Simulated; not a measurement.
# In2Se2 sheet: levels of theory, part 2 of 2

Aim: for In2Se2 sheet, compare levels of theory; the runs are relaxing the atoms and single point.

unnamed code; DFT PBE+D3(BJ), scalar-relativistic, plane waves, PAW, and further levels as typed in the inputs.

### 5 Single point: HSE06, mesh 6×6×1

It takes the final geometry of step 2.

Input file input.yaml:

```yaml
crystal:
  lattice:
    - [4.0, 0.0, 0.0]
    - [-2.0, 3.4641016151, 0.0]
    - [0.0, 0.0, 34.5600000019]
  atoms:
    - { symbol: Se, position: [0.3333333333, 0.6666666667, 0.259961316] }
    - { symbol: In, position: [0.0, 0.0, 0.2978622009] }
    - { symbol: In, position: [0.0, 0.0, 0.3786424287] }
    - { symbol: Se, position: [0.3333333333, 0.6666666667, 0.4165433135] }
  periodic: [true, true, false]
scf:
  occupations: { method: gaussian, width: 0.01 }
  n_extra_bands: 6
output:
  eigenvalues: true
  eigenstates: { kpoints: [[0.0, 0.0, 0.0]], top_band: c3, e_range: [-3, 4] }
  write_density: true
  write_potential: true
  elf: true
  volumetric_format: npy
kpoints:
  mp_grid: { grid: [6, 6, 1] }
hamiltonian:
  xc: hse06
```

Started as:

```sh
dft run input.yaml --threads 4 --pin off --max-ram 12288MiB --backend cpu --events-out ev --progress --plain --runs-dir out
```

Standard output:

```text
Warning: RAYON_NUM_THREADS=4 ignored (pool sized by the plan → 4); use --threads N
scf.n_extra_bands = 6 over 29 filled bands (N_el = 58.0): the run solves 35 bands
Engine: dft, x86_64-unknown-linux-gnu
Pseudopotentials: kind: paw
Pseudopotential: Se, paw, valence charge 16, recommended cutoff 420 eV (normal), Se.paw
Pseudopotential: In, paw, valence charge 13, recommended cutoff 420 eV (normal), In.paw
Functional definition: HSE06
  parameter a = 0.25
  parameter omega = 0.11/bohr
  exchange = pbe_x - a*pbe_x_sr(omega) + a*exact_x_sr(omega)
  correlation = pbe_c
Crystal: 4 atoms, lattice volume = 478.877 Å³
Basis set: ecut = 420 eV, 9463 PW (Γ)
Bands: 35, of which v1, the nominal top of the filled ones, is band 29 counted from 1 (28 counted from 0)
Symmetry: 12 space group operations
Space group: P-6m2 (ITA 187), of the structure as read, at distance tolerance 7.8e-5 Å
k-points: 7 of 36 (time reversal used)
Non-local potential: Se, projectors of the file, l = 0: 2, l = 1: 2, l = 2: 3, l = 3: 1
Non-local potential: In, projectors of the file, l = 0: 2, l = 1: 2, l = 2: 2, l = 3: 2
PAW form: soft (Blöchl's): semilocal exchange-correlation on the pseudo side does not see the compensation charge
PAW frozen core: Se, regenerated for the run's functional, and the local potential with it (the file was generated under x = pbe(κ = 0.804, μ = 0.2195149727645171), c = pbe(β = 0.06672455060314922))
PAW frozen core: In, regenerated for the run's functional, and the local potential with it (the file was generated under x = pbe(κ = 0.804, μ = 0.2195149727645171), c = pbe(β = 0.06672455060314922))
PAW one-centre angular grid: Se, 590 points (default); XC on 64 Gauss nodes
PAW one-centre angular grid: In, 590 points (default); XC on 64 Gauss nodes
Initial density: superposition of atomic densities (neutral atoms: chi_scale 0, normalization atom), corrected by the library's trained network
Initial wavefunctions: pseudopotential atomic-orbital guess
Functional: x = pbe(κ = 0.804, μ = 0.2195149727645171), c = pbe(β = 0.06672455060314922), warm-up for x = pbe(κ = 0.804, μ = 0.2195149727645171) + 0.25 (exact − pbe) at short range (hse, ω = 0.20786987370883472 Å⁻¹), c = pbe(β = 0.06672455060314922); HSE06 as pw.x's `hse` composes it (authors' and Libxc's form: `xc: wpbeh`)
SCF iter   1: F=—  HF=-22135.908435 eV  |F-HF|=—  |Δ(HF+E_count)|=         —  Δρ=1.10e-3  dr2=1.48e-2  ethr=1.77e-3  ⟨swp⟩=11.6  Hψ=1058  notcnv=1
preconditioner: auto → none  [insulator: Δε(μ)=1.747 eV  Ē_g=13.905 eV  σ=0.010 eV  W_gap=1.00  n_scr=62 (ndim 8)  ℏωp=10.5 eV  f_vac=0.741  D(μ)=0.00/eV (n_scr^D=0)]
SCF iter   2: F=—  HF=-22135.912296 eV  |F-HF|=—  |Δ(HF+E_count)|=   3.86e-3  Δρ=8.98e-4  dr2=2.79e-2  ethr=2.55e-5  ⟨swp⟩=6.7  Hψ=790  notcnv=0  defer=10
iter 3 solved again at ethr=2.01e-6 eV; its pass at ethr=2.55e-5 eV (dr2=1.16e-3 eV) is discarded
SCF iter   3: F=—  HF=-22135.907710 eV  |F-HF|=—  |Δ(HF+E_count)|=   4.59e-3  Δρ=2.63e-4  dr2=1.22e-3  ethr=2.01e-6  ⟨swp⟩=4.4  Hψ=1228  notcnv=0  defer=5
SCF iter   4: F=-22135.907702 eV  HF=-22135.907648 eV  |F-HF|=5.41e-5  |Δ(HF+E_count)|=   6.30e-5  Δρ=1.07e-4  dr2=5.03e-5  ethr=2.01e-6  ⟨swp⟩=5.3  Hψ=587  notcnv=0  defer=7
SCF 1 stopped early in 4 iterations: F = -22135.907702 eV  dr2 = 5.03e-5
Initial density: handed on by an earlier stage of this run
Initial wavefunctions: those handed on with the density
Functional: x = pbe(κ = 0.804, μ = 0.2195149727645171) + 0.25 (exact − pbe) at short range (hse, ω = 0.20786987370883472 Å⁻¹), c = pbe(β = 0.06672455060314922); HSE06 as pw.x's `hse` composes it (authors' and Libxc's form: `xc: wpbeh`)
Exchange kernel: α = 0.2500, screened, ω = 0.2079 Å⁻¹, Wigner–Seitz truncation, v(0) = 1046.7796 eV·Å³, q-mesh 6×6×1, nearest image of the exchange supercell L = 24.00 Å, pair-density grid 24×24×240, without the augmentation charges, whose exchange is taken in its separable form by FFT convolution over the k-point mesh (the finest that the files' search goes to), smooth part of the exact exchange by density-matrix convolution
Frozen-core exchange: fock
SCF iter   1: F=—  HF=-22146.939590 eV  |F-HF|=—  |Δ(HF+E_count)|=         —  Δρ=2.64e-3  dr2=4.00e-2  ethr=8.68e-7  ⟨swp⟩=17.3  Hψ=1432  notcnv=2
preconditioner: auto → none  [insulator: Δε(μ)=2.483 eV  Ē_g=15.787 eV  σ=0.010 eV  W_gap=1.00  n_scr=62 (ndim 8)  ℏωp=10.5 eV  f_vac=0.740  D(μ)=0.00/eV (n_scr^D=0)]
SCF iter   2: F=—  HF=-22146.930464 eV  |F-HF|=—  |Δ(HF+E_count)|=   9.13e-3  Δρ=1.48e-3  dr2=3.94e-2  ethr=8.68e-7  ⟨swp⟩=8.1  Hψ=1065  notcnv=0  defer=8
SCF iter   3: F=—  HF=-22146.924909 eV  |F-HF|=—  |Δ(HF+E_count)|=   5.55e-3  Δρ=7.29e-4  dr2=9.64e-3  ethr=8.68e-7  ⟨swp⟩=9.4  Hψ=1074  notcnv=0  defer=5
SCF iter   4: F=—  HF=-22146.938591 eV  |F-HF|=—  |Δ(HF+E_count)|=   1.37e-2  Δρ=7.11e-4  dr2=3.71e-3  ethr=8.68e-7  ⟨swp⟩=5.3  Hψ=963  notcnv=0  defer=1
SCF iter   5: F=—  HF=-22146.937905 eV  |F-HF|=—  |Δ(HF+E_count)|=   6.86e-4  Δρ=3.30e-4  dr2=6.87e-4  ethr=8.68e-7  ⟨swp⟩=5.0  Hψ=589  notcnv=0  defer=4
SCF iter   6: F=—  HF=-22146.937800 eV  |F-HF|=—  |Δ(HF+E_count)|=   1.04e-4  Δρ=6.41e-5  dr2=7.00e-5  ethr=8.67e-7  ⟨swp⟩=4.3  Hψ=516  notcnv=0  defer=5
SCF iter   7: F=—  HF=-22146.938220 eV  |F-HF|=—  |Δ(HF+E_count)|=   4.20e-4  Δρ=8.05e-5  dr2=1.50e-4  ethr=2.97e-8  ⟨swp⟩=5.1  Hψ=933  notcnv=0  defer=1
SCF iter   8: F=-22146.938188 eV  HF=-22146.938190 eV  |F-HF|=1.34e-6  |Δ(HF+E_count)|=   3.10e-5  Δρ=1.04e-5  dr2=3.23e-6  ethr=2.97e-8  ⟨swp⟩=5.0  Hψ=647  notcnv=0  defer=1
SCF 2 stopped early in 8 iterations: F = -22146.938188 eV  dr2 = 3.23e-6
hybrid outer 1: dexx = +1.669e-2 eV, tail = 1.10e-4 eV
Exchange kernel: α = 0.2500, screened, ω = 0.2079 Å⁻¹, Wigner–Seitz truncation, v(0) = 1046.7796 eV·Å³, q-mesh 6×6×1, nearest image of the exchange supercell L = 24.00 Å, pair-density grid 24×24×240, without the augmentation charges, whose exchange is taken in its separable form by FFT convolution over the k-point mesh (the finest that the files' search goes to), smooth part of the exact exchange by density-matrix convolution
Frozen-core exchange: fock
SCF iter   1: F=—  HF=-22146.938293 eV  |F-HF|=—  |Δ(HF+E_count)|=         —  Δρ=2.64e-5  dr2=5.11e-6  ethr=9.46e-7  ⟨swp⟩=5.9  Hψ=544  notcnv=0
preconditioner: auto → none  [insulator: Δε(μ)=2.537 eV  Ē_g=15.781 eV  σ=0.010 eV  W_gap=1.00  n_scr=62 (ndim 8)  ℏωp=10.5 eV  f_vac=0.741  D(μ)=0.00/eV (n_scr^D=0)]
SCF iter   2: F=—  HF=-22146.938295 eV  |F-HF|=—  |Δ(HF+E_count)|=   1.67e-6  Δρ=1.43e-5  dr2=6.59e-7  ethr=7.44e-9  ⟨swp⟩=4.0  Hψ=785  notcnv=0
SCF iter   3: F=—  HF=-22146.938296 eV  |F-HF|=—  |Δ(HF+E_count)|=   5.81e-7  Δρ=7.27e-6  dr2=1.78e-7  ethr=9.94e-10  ⟨swp⟩=4.0  Hψ=591  notcnv=0  defer=2
iter 4 solved again at ethr=2.59e-11 eV; its pass at ethr=2.85e-10 eV (dr2=1.50e-8 eV) is discarded
SCF iter   4: F=-22146.938296 eV  HF=-22146.938296 eV  |F-HF|=3.46e-9  |Δ(HF+E_count)|=   1.94e-8  Δρ=2.40e-6  dr2=1.79e-8  ethr=2.59e-11  ⟨swp⟩=5.9  Hψ=1202  notcnv=0  defer=6
SCF 3 converged in 4 iterations: F = -22146.938296 eV  dr2 = 1.79e-8
hybrid outer 2: dexx = +8.973e-7 eV, tail = 7.59e-8 eV, Δε = 1.78e-3 eV (about 9.25e-5 eV left of the loop's levels)
NSCF: frozen V_eff on 1 k-points
WARN: The output density's exchange-correlation potential varies sharply where the density is thin. Do not read a vacuum level from v_tot or v_xc, or from such a field of the output density. On a cell that repeats whose density bears no net charge and no dipole along the vacuum's axis use v_es (v_loc + v_h of the components); under efield.dipole_correction with no amplitude use v_es + v_field, which holds any external_charges[].barrier, or the levels of the report's work_function block, which leave it out; under a non-zero efield.amplitude the vacuum is tilted and has no level; on a cell that repeats and bears such a dipole with no correction it is tilted too, and efield.dipole_correction with no amplitude gives each side of its ramp a level where efield: is served; in a cell that repeats whose density bears a net charge (total_charge, or a fill off its count) it is curved and has none; of a slab under crystal.periodic whose density bears no net charge use v_es, which has a level on each side, short of where the two are joined; of another it falls or rises all the way out and has none; of a slab beside external_charges read slab_vacuum_level instead, which it has where they leave it neutral. The grid or the basis barely resolves most such structure, and the values can differ between equally converged runs; as a rule a tighter scf.convergence.dr2_threshold does not remove it. Where the density itself ripples (under the LDA too) a higher basis.ecutwfc lessens it. The files hold the spikes' plane waves up to the density's cutoff. Files: v_tot_of_output_density and the like, and their columns of v_z.tsv (output.write_potential); v_xc_of_output_density and the like, and their columns of v_comp_z.tsv (output.write_potential_components). Measured: with its Gaussian average of σ = 0.25 Å subtracted twice, the exchange-correlation potential is over 0.1 eV at 1148 of the grid points where the equally averaged density (valence and model cores) is under 1e-3 e/Å³, and 0.843 eV at the most among them, at an averaged density of 2.9e-4 e/Å³. The input density's (outcome.potential() and, of a run that writes arrays, v_tot and v_xc) is over 0.1 eV, so measured, at 1147 points of its own thin density, 0.845 eV at the most. See output.write_potential in the manual, Limitations
hybrid SCF converged: 2 outer / 12 inner (+4 warm-up), last move |dexx| = 8.97e-7 eV, tail = 7.59e-8 eV
Stability not checked: this state was not tested for a lower state beside it, because the functional holds exact exchange (a hybrid, or Hartree-Fock), whose exchange loop this test does not read (fock_operator; see scf.lower_state_search)
Free energy (F): -22146.938296 eV
Frozen-core exchange: fock
Harris-Foulkes:  -22146.938296 eV  (|F-HF|=3.46e-9)
Internal energy: -22146.938296 eV  (E = F + TS)
E sigma→0 (E₀):  -22146.938296 eV
Fermi energy:    -5.313395 eV
--- Per-component energies (eV) ---
  E_band       = -1783.271607
  E_kinetic    = 720.825380
  E_local      = -140488.566616  (includes V_loc(G=0)·N_el)
  E_nonlocal   = -457.717929
  E_hartree    = 69576.880906
  E_xc         = -508.253456
  E_vxc        = -314.660113  (∫ρ·V_xc dr)
  E_exx        = -201.102936  (= α·E_x^exact, valence–valence)
  E_paw        = -12071.356616  (= ΣΔE_a)
  E_vpaw       = 5.287229  (= ΣTr[D̂ρ^β])
  E_aug_tail   = -0.001156  (compensation charges beyond the density's cutoff)
  E_ewald      = 61283.473628
  E_core_change = -1.119502  (= ΣΔE_core)
  E_smearing   = -0.000000  (= −TS)
  E_closure    = -0.000000  (closes the sum)
  Σ components = -22146.938296   (vs F -22146.938296, Δ=3.64e-12)
--- Band table (eV; the first three rows and the last of 7) ---
  k-point 0: bands = ["-56.8930", "-56.8930", "-56.8930", "-56.8930", "-56.8696", "-56.8696", "-56.8696", "-56.8696", "-56.8595", "-56.8595", "-22.2868", "-22.1099", "-22.1099", "-22.0266", "-22.0266", "-22.0101", "-22.0101", "-21.8207", "-21.8207", "-21.7670", "-20.2835", "-20.1564", "-12.4230", "-9.8589", "-7.0059", "-7.0059", "-6.9279", "-6.9279", "-6.6428", "-4.0446", "-2.7752", "-0.4718", "-0.4718", "-0.2728", "-0.2597"]
  k-point 1: bands = ["-56.8929", "-56.8929", "-56.8929", "-56.8929", "-56.8696", "-56.8696", "-56.8696", "-56.8696", "-56.8595", "-56.8595", "-22.2855", "-22.1787", "-22.1055", "-22.0985", "-22.0167", "-22.0077", "-21.9973", "-21.8569", "-21.8233", "-21.7201", "-20.0071", "-19.8888", "-12.2589", "-9.9694", "-8.2932", "-8.0711", "-7.3429", "-7.2303", "-6.5823", "-3.1005", "-2.1555", "-1.1691", "-0.3483", "-0.2718", "0.0662"]
  k-point 2: bands = ["-56.8929", "-56.8929", "-56.8928", "-56.8928", "-56.8696", "-56.8696", "-56.8696", "-56.8696", "-56.8595", "-56.8595", "-22.3377", "-22.2327", "-22.2179", "-22.1035", "-22.0302", "-21.9698", "-21.9642", "-21.8824", "-21.8281", "-21.6708", "-19.4051", "-19.3115", "-12.2269", "-11.0141", "-9.4498", "-8.4668", "-7.9119", "-7.7476", "-6.9239", "-3.3456", "-3.0053", "-1.1948", "-0.8390", "-0.2654", "0.8442"]
  k-point 6: bands = ["-56.8928", "-56.8928", "-56.8928", "-56.8928", "-56.8696", "-56.8696", "-56.8696", "-56.8696", "-56.8595", "-56.8594", "-22.3791", "-22.2740", "-22.2309", "-22.1284", "-22.0080", "-21.9746", "-21.9659", "-21.8589", "-21.8579", "-21.6473", "-18.8789", "-18.8162", "-12.3435", "-11.4843", "-9.8920", "-9.5675", "-8.4900", "-8.0013", "-7.6886", "-3.4085", "-2.5259", "-1.7697", "-0.6954", "1.0561", "2.0187"]
  the weakly bound empty levels are not read free of the cell's end (exact_exchange)
```

It took 6 min on 4 threads of Intel Xeon Platinum 8259CL at 2.50GHz (Skylake/Cascade Lake), shared host; peak memory 7.5 GiB.

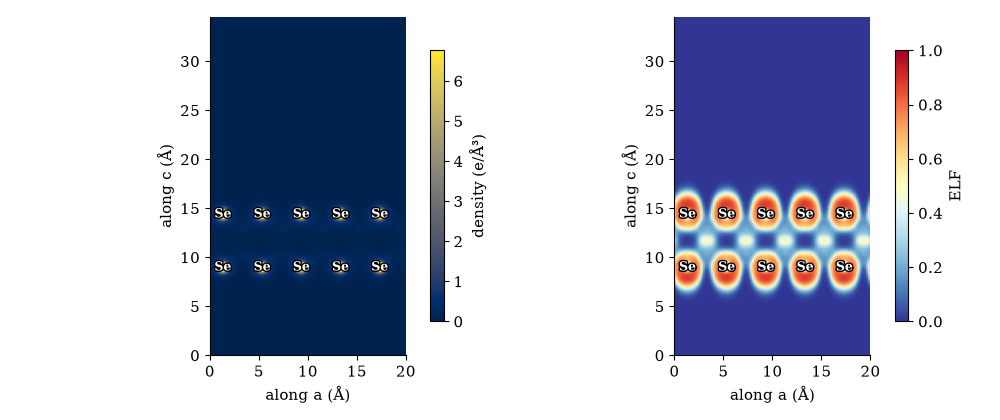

Density (left) and ELF (right) in a lattice plane of the grid's cell (edges 4.00 and 34.56 Å, at 0.667 of the third edge), which holds Se. Only atoms in the plane are labelled; the density scale stops at 6.76 e/Å³. Both are smooth fields of the valence electrons: close to the nuclei they are not physical.

Outside the cores ELF peaks at 0.88 beside Se, off the lines to its neighbours, 1.0 Å from Se; 0.81 on the Se–In line, 0.9 Å from Se; 0.62 between the atoms, 1.5 Å from In.

### 6 Summary of results

The summary covers parts 1 to 2.

```
step       level   k mesh  energy (eV)  gap on the mesh (eV)   time
   2  PBE+D3(BJ)  10×10×1   -22136.810                  1.74   27 s
   3         LDA  10×10×1   -21682.566                  1.58   11 s
   4         PBE  10×10×1   -22135.913                  1.74   12 s
   5       HSE06    6×6×1   -22146.938                  2.54  6 min
```

Totals of different systems or levels have different zeros; only balanced differences at one level mean anything.

**Reading.** The rows set the runs side by side; convergence of the settings was not tested in this session.
